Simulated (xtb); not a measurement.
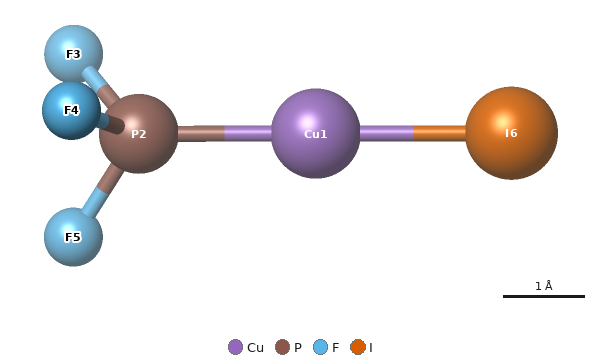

Figure 1. The starting structure (ball-and-stick view, seen at a tilt; atoms are numbered from 1 in the order of the input). Sticks mark near contacts. Bond lengths as drawn: Cu–I 2.44 Å, Cu–P 2.21 Å and F–P 1.58 Å.

Run report: CuPIF₃, molecular dynamics

- system: CuPIF₃ (Cu(PF3)I)
- method: GFN2-xTB (xtb 6.7.1)

The geometry was optimised with GFN2-xTB.

## Input (input.xyz)
```
6
start
Cu    -0.00813     0.00909    -1.47747
P      0.00338    -0.00421     0.73138
F      0.12593     1.33531     1.56312
F      1.11363    -0.78362     1.54435
F     -1.21528    -0.57974     1.55886
I     -0.01954     0.02318    -3.92022
```

## File detailed.inp
```
$md
   temp=500
   time=0.2
   step=2
   dump=20
   hmass=1
   shake=0
   nvt=false
$end
```

Run as:
```bash
xtb input.xyz --gfn2 -I detailed.inp --md -P 1 > out.txt
```

## Output
```
* xtb version 6.7.1
   ID    Z sym.   atoms
    1   29 Cu     1
    2   15 P      2
    3    9 F      3-5
    4   53 I      6

           -------------------------------------------------
          |                Calculation Setup                |
           -------------------------------------------------

          program call               : xtb input.xyz --gfn2 -I detailed.inp --md -P 1
          coordinate file            : input.xyz
          omp threads                :                     1

           -------------------------------------------------
          |                 G F N 2 - x T B                 |
           -------------------------------------------------

      * Hamiltonian:
        H0-scaling (s, p, d)           1.850000    2.230000    2.230000
        zeta-weighting                 0.500000
      * Dispersion:
        s8                             2.700000
        a1                             0.520000
        a2                             5.000000
        s9                             5.000000
      * Repulsion:
        kExp                           1.500000    1.000000
        rExp                           1.000000
      * Coulomb:
        alpha                          2.000000
        third order                    shell-resolved
        anisotropic                    true
        a3                             3.000000
        a5                             4.000000
        cn-shift                       1.200000
        cn-exp                         4.000000
        max-rad                        5.000000

          ...................................................
          :                      SETUP                      :
          :.................................................:
          :  # basis functions                  42          :
          :  # atomic orbitals                  39          :
          :  # shells                           15          :
          :  # electrons                        44          :
          :  max. iterations                   250          :
          :  Hamiltonian                  GFN2-xTB          :
          :  restarted?                      false          :
          :  GBSA solvation                  false          :
          :  PC potential                    false          :
          :  electronic temp.          300.0000000     K    :
          :  accuracy                    1.0000000          :
          :  -> integral cutoff          0.2500000E+02      :
          :  -> integral neglect         0.1000000E-07      :
          :  -> SCF convergence          0.1000000E-05 Eh   :
          :  -> wf. convergence          0.1000000E-03 e    :
          :  Broyden damping             0.4000000          :
          :  net charge                          0          :
          :  unpaired electrons                  0          :
          ...................................................

 iter      E             dE          RMSdq      gap      omega  full diag
   1    -24.6104814 -0.246105E+02  0.116E+01    7.34       0.0  T
   2    -24.6401060 -0.296246E-01  0.724E+00    5.09       1.0  T
   3    -24.6525421 -0.124362E-01  0.275E+00    2.07       1.0  T
   4    -24.6558647 -0.332255E-02  0.186E+00    3.15       1.0  T
   5    -24.6566038 -0.739082E-03  0.111E+00    3.09       1.0  T
   6    -24.6572288 -0.625013E-03  0.275E-01    2.94       1.0  T
   7    -24.6572662 -0.374092E-04  0.126E-01    3.00       1.0  T
   8    -24.6572701 -0.390767E-05  0.491E-02    2.97       1.0  T
   9    -24.6572708 -0.707856E-06  0.266E-02    2.98       1.5  T
  10    -24.6572711 -0.299787E-06  0.769E-03    2.98       5.3  T
  11    -24.6572712 -0.600946E-07  0.419E-03    2.98       9.8  T
  12    -24.6572712 -0.120284E-07  0.208E-03    2.98      19.6  T
  13    -24.6572712 -0.532793E-08  0.408E-04    2.98     100.0  T
  14    -24.6572712 -0.192959E-09  0.874E-05    2.98     467.0  T

   *** convergence criteria satisfied after 14 iterations ***

         #    Occupation            Energy/Eh            Energy/eV
      -------------------------------------------------------------
         1        2.0000           -0.9344285             -25.4271
       ...           ...                  ...                  ...
        16        2.0000           -0.4220878             -11.4856
        17        2.0000           -0.4220875             -11.4856
        18        2.0000           -0.4104975             -11.1702
        19        2.0000           -0.3977939             -10.8245
        20        2.0000           -0.3977938             -10.8245
        21        2.0000           -0.3838388             -10.4448
        22        2.0000           -0.3838387             -10.4448 (HOMO)
        23                         -0.2744009              -7.4668 (LUMO)
        24                         -0.2743819              -7.4663
        25                         -0.0510383              -1.3888
        26                         -0.0510143              -1.3882
        27                         -0.0282950              -0.7699
       ...                                ...                  ...
        39                          1.0713794              29.1537
      -------------------------------------------------------------
                  HL-Gap            0.1094378 Eh            2.9780 eV
             Fermi-level           -0.3291198 Eh           -8.9558 eV

 SCC (total)                   0 d,  0 h,  0 min,  0.008 sec
 SCC setup                      ...        0 min,  0.000 sec (  0.995%)
 Dispersion                     ...        0 min,  0.000 sec (  0.293%)
 classical contributions        ...        0 min,  0.000 sec (  0.149%)
 integral evaluation            ...        0 min,  0.001 sec ( 16.091%)
 iterations                     ...        0 min,  0.004 sec ( 53.430%)
 molecular gradient             ...        0 min,  0.002 sec ( 27.937%)
 printout                       ...        0 min,  0.000 sec (  1.018%)

         :::::::::::::::::::::::::::::::::::::::::::::::::::::
         ::                     SUMMARY                     ::
         :::::::::::::::::::::::::::::::::::::::::::::::::::::
         :: total energy             -24.620315335119 Eh    ::
         :: gradient norm              0.000026060174 Eh/a0 ::
         :: HOMO-LUMO gap              2.977954263245 eV    ::
         ::.................................................::
         :: SCC energy               -24.657269008293 Eh    ::
         :: -> isotropic ES            0.062192856150 Eh    ::
         :: -> anisotropic ES          0.008248902160 Eh    ::
         :: -> anisotropic XC         -0.031780349109 Eh    ::
         :: -> dispersion             -0.004641445570 Eh    ::
         :: repulsion energy           0.036953673174 Eh    ::
         :: add. restraining           0.000000000000 Eh    ::
         :: total charge               0.000000000000 e     ::
         :::::::::::::::::::::::::::::::::::::::::::::::::::::

           -------------------------------------------------
          |                Property Printout                |
           -------------------------------------------------

    * Orbital Energies and Occupations

         #    Occupation            Energy/Eh            Energy/eV
      -------------------------------------------------------------
         1        2.0000           -0.9344285             -25.4271
       ...           ...                  ...                  ...
        10        2.0000           -0.6141394             -16.7116
        11        2.0000           -0.5976498             -16.2629
        12        2.0000           -0.5966997             -16.2370
        13        2.0000           -0.5966959             -16.2369
        14        2.0000           -0.5626900             -15.3116
        15        2.0000           -0.4444666             -12.0946
        16        2.0000           -0.4220878             -11.4856
        17        2.0000           -0.4220875             -11.4856
        18        2.0000           -0.4104975             -11.1702
        19        2.0000           -0.3977939             -10.8245
        20        2.0000           -0.3977938             -10.8245
        21        2.0000           -0.3838388             -10.4448
        22        2.0000           -0.3838387             -10.4448 (HOMO)
        23                         -0.2744009              -7.4668 (LUMO)
        24                         -0.2743819              -7.4663
        25                         -0.0510383              -1.3888
        26                         -0.0510143              -1.3882
        27                         -0.0282950              -0.7699
        28                          0.0452416               1.2311
        29                          0.0662254               1.8021
        30                          0.0823799               2.2417
        31                          0.0823799               2.2417
        32                          0.0951944               2.5904
        33                          0.0952298               2.5913
       ...                                ...                  ...
        39                          1.0713794              29.1537
      -------------------------------------------------------------
                  HL-Gap            0.1094378 Eh            2.9780 eV
             Fermi-level           -0.3291198 Eh           -8.9558 eV

     #   Z          covCN         q      C6AA      α(0)
     1  29 Cu       1.791     0.128   147.308    27.637
     2  15 P        3.149     0.712   132.294    20.662
     3   9 F        0.740    -0.166    10.896     3.898
     4   9 F        0.740    -0.166    10.896     3.898
     5   9 F        0.740    -0.166    10.896     3.898
     6  53 I        0.863    -0.343   397.863    34.434

 Mol. C6AA /au·bohr⁶  :       2769.318829
 Mol. C8AA /au·bohr⁸  :     178678.824595
 Mol. α(0) /au        :         94.427202

Wiberg/Mayer (AO) data.
largest (>0.10) Wiberg bond orders for each atom

 ---------------------------------------------------------------------------
     #   Z sym  total        # sym  WBO       # sym  WBO       # sym  WBO
 ---------------------------------------------------------------------------
     1  29 Cu   1.612 --     6 I    0.911     2 P    0.659
     2  15 P    4.391 --     4 F    1.232     5 F    1.232     3 F    1.232
                             1 Cu   0.659
     3   9 F    1.324 --     2 P    1.232
     4   9 F    1.324 --     2 P    1.232
     5   9 F    1.324 --     2 P    1.232
     6  53 I    0.946 --     1 Cu   0.911
 ---------------------------------------------------------------------------

Topologies differ in total number of bonds
Writing topology from bond orders to xtbtopo.mol

molecular dipole:
                 x           y           z       tot (Debye)
 q only:        0.008      -0.010       1.700
   full:        0.016      -0.020       3.497       8.889
molecular quadrupole (traceless):
                xx          xy          yy          xz          yz          zz
 q only:        9.563       0.001       9.563      -0.143       0.169     -19.126
  q+dip:       19.558       0.002      19.557      -0.287       0.344     -39.115
   full:       20.809       0.001      20.808      -0.306       0.367     -41.618

           -------------------------------------------------
          | TOTAL ENERGY              -24.620315335119 Eh   |
          | GRADIENT NORM               0.000026060174 Eh/α |
          | HOMO-LUMO GAP               2.977954263245 eV   |
           -------------------------------------------------
           -------------------------------------------------
          |               Molecular Dynamics                |
           -------------------------------------------------
 trajectories on xtb.trj or xtb.trj.<n>

 MD time /ps        :    0.20
 dt /fs             :    2.00
 SCC accuracy       :    2.00
 temperature /K     :  500.00
 max steps          :   100
 block length (av.) :  2500
 dumpstep(trj) /fs  :   20.00    10
 dumpstep(coords)/fs: 1000.00   500
 H atoms mass (amu) :     1
 # deg. of freedom  :    18
 SHAKE off
         time (ps)    <Epot>      Ekin   <T>   T     Etot       error
      0    0.00      0.00000   0.0285    0.    0.   -24.59181    0.0000
 average properties
 Epot               :  -24.369510364446398
 Epot (accurate SCC):  -24.612577092425838
 Ekin               :   8.3619547297816808E-003
 Etot               :  -24.361148409716620
 T                  :   293.38877233738560
 normal exit of md()

------------------------------------------------------------------------
------------------------------------------------------------------------
 total:
 *  cpu-time:     0 d,  0 h,  0 min,  0.626 sec
 * ratio c/w:     1.000 speedup
 SCF:
 *  cpu-time:     0 d,  0 h,  0 min,  0.008 sec
 * ratio c/w:     1.000 speedup
 MD:
 *  cpu-time:     0 d,  0 h,  0 min,  0.608 sec
 * ratio c/w:     1.000 speedup
```

## Standard error
```
normal termination of xtb
```

## Trajectory as extended XYZ (Å, eV, eV/Å), 10 frames, from step=0 to step=9
```
6
Properties=species:S:1:pos:R:3 step=0 time_fs=0.0 energy=-669.95291
Cu   -0.0081    0.0091   -1.4775
P     0.0034   -0.0042    0.7314
F     0.1259    1.3353    1.5631
F     1.1136   -0.7836    1.5443
F    -1.2153   -0.5797    1.5589
I    -0.0195    0.0232   -3.9202
6
Properties=species:S:1:pos:R:3 step=1 time_fs=20.0 energy=-669.79097
Cu    0.0510   -0.0478   -1.5058
P    -0.0181   -0.0866    0.7945
F     0.1432    1.3314    1.4898
F     1.1877   -0.6764    1.6947
F    -1.3550   -0.5559    1.5469
I    -0.0324    0.0497   -3.9394
6
Properties=species:S:1:pos:R:3 step=2 time_fs=40.0 energy=-669.82710
Cu    0.1054   -0.1060   -1.4987
P     0.0197   -0.1358    0.8006
F     0.1031    1.3306    1.4133
F     1.1052   -0.6196    1.8254
F    -1.3458   -0.4981    1.5827
I    -0.0519    0.0739   -3.9579
6
Properties=species:S:1:pos:R:3 step=3 time_fs=60.0 energy=-669.83271
Cu    0.1544   -0.1667   -1.4758
P     0.0433   -0.1225    0.7852
F     0.0206    1.3709    1.2777
F     0.9917   -0.6697    1.9740
F    -1.2303   -0.4658    1.6110
I    -0.0702    0.0976   -3.9718
6
Properties=species:S:1:pos:R:3 step=4 time_fs=80.0 energy=-669.70500
Cu    0.1958   -0.2255   -1.4680
P     0.1007   -0.1160    0.8198
F    -0.0080    1.4673    1.1327
F     0.9059   -0.6922    2.0283
F    -1.2423   -0.4981    1.6102
I    -0.0860    0.1192   -3.9704
6
Properties=species:S:1:pos:R:3 step=5 time_fs=100.0 energy=-669.74806
Cu    0.2280   -0.2775   -1.4791
P     0.0688   -0.1125    0.8304
F     0.0213    1.4406    1.0506
F     0.9559   -0.6263    2.1024
F    -1.2936   -0.4887    1.5032
I    -0.0985    0.1371   -3.9503
6
Properties=species:S:1:pos:R:3 step=6 time_fs=120.0 energy=-669.81743
Cu    0.2497   -0.3213   -1.4976
P     0.0909   -0.1911    0.7745
F     0.0576    1.3844    1.0799
F     0.9468   -0.4394    2.0849
F    -1.3686   -0.4373    1.4059
I    -0.1076    0.1510   -3.9146
6
Properties=species:S:1:pos:R:3 step=7 time_fs=140.0 energy=-669.71027
Cu    0.2630   -0.3594   -1.5143
P     0.0841   -0.1998    0.7252
F     0.0734    1.3267    1.0389
F     0.9273   -0.3422    2.0786
F    -1.3555   -0.4079    1.2965
I    -0.1140    0.1619   -3.8707
6
Properties=species:S:1:pos:R:3 step=8 time_fs=160.0 energy=-669.82234
Cu    0.2723   -0.3957   -1.5163
P     0.1227   -0.1524    0.7003
F     0.0439    1.4364    0.8712
F     0.9059   -0.4341    2.0808
F    -1.3636   -0.4462    1.2287
I    -0.1192    0.1716   -3.8287
6
Properties=species:S:1:pos:R:3 step=9 time_fs=180.0 energy=-669.71803
Cu    0.2827   -0.4318   -1.4956
P     0.1514   -0.0872    0.6636
F     0.0088    1.4821    0.7377
F     0.8150   -0.5134    2.0354
F    -1.2824   -0.4631    1.1795
I    -0.1248    0.1813   -3.7959
```

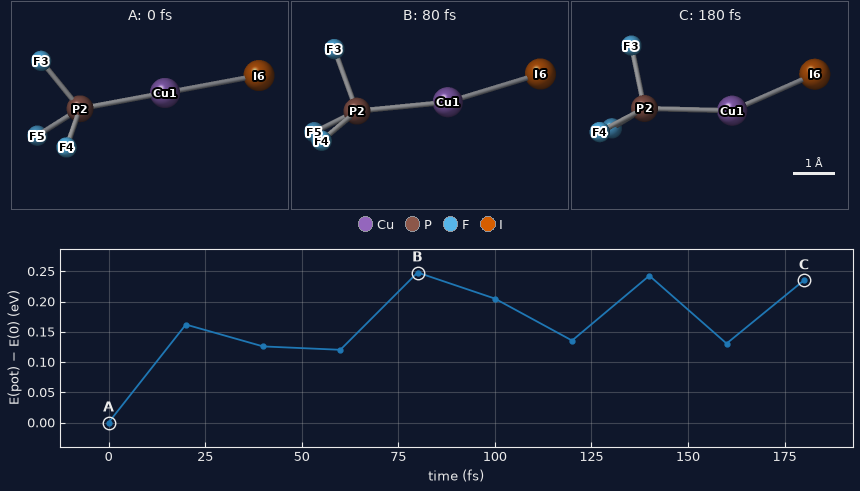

Figure 2. Frames of the molecular dynamics (ball-and-stick, seen at a tilt) above the curves, on which the letters mark them. The trajectory kept here has 10 frames over 180 fs. The potential energy ends 0.235 eV above its first value. After an unweighted best fit of the last frame on the first, the root-mean-square displacement is 0.47 Å.

## Key numbers

| quantity | value |
| --- | --- |
| outcome | finished |
| trajectory | 10 frames kept, 180 fs |
| electrons treated | 44 |
| potential energy (first step) | −24.620315 hartree |
| dispersion energy (first step) | −0.004641 hartree |
| basis functions (first step) | 42 |
| hardware | 1 thread of Intel Xeon @ 2.70GHz, 189 GiB of memory available, shared host |
| wall time | 0.65 s |
| peak memory | 0.072 GiB |

## Notes

Settings chosen away from the usual ones: method = gfn2-xtb; task = md; geo = {"prev": "A"}; x = {"md_temperature": 500, "md_time": 0.2, "time_step": 2, "md_dump": 20, "hydrogen_mass": 1, "shake": 0, "nvt": "false"}. These settings are looser than, or depart from, a standard set-up, so the numbers are not reference values for this system. So short a trajectory is not equilibrated.
